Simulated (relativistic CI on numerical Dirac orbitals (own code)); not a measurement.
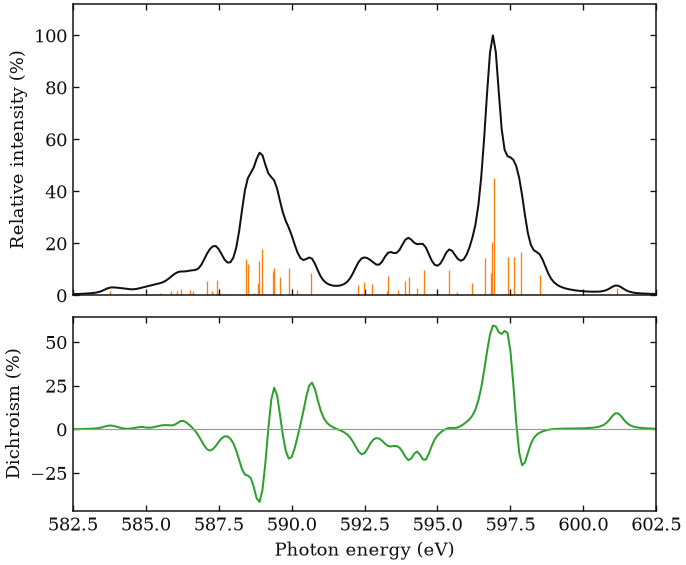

L₂,₃ X-ray absorption of Cr VI (Cr⁵⁺), [Ar] 3d, in a field of Td symmetry with 10Dq = −8,100 cm⁻¹. Sticks are the strongest transitions, on a scale of their own. Multiplet model: relativistic Dirac–Coulomb–Breit theory, one configuration a step, Slater integrals scaled by 0.8, 300 K, Voigt broadening (Lorentzian 0.4 eV, Gaussian 0.3 eV full widths), computed with a radial Dirac CI code. Dichroism is for the ground state at zero temperature, magnetised by an exchange field of 10 meV on Sz.

### What does the spectrum show?

The main maxima lie at 587.4 eV (19), 588.9 eV (55), 590.6 eV (15), 592.5 eV (15), 594.0 eV (22), 595.4 eV (18) and 596.9 eV (100), heights in % of the largest; the centroid is at 593.2 eV. The ground state has S = 0.50. The circular dichroism (Δm = −1 less Δm = +1) is largest at 596.9 eV, 59 % of the isotropic maximum. The magnetised ground state has ⟨Lz⟩ = 0.18 and ⟨Sz⟩ = −0.50.

Caveat: free-ion energies, so absolute edge positions are off by a few eV from solids.
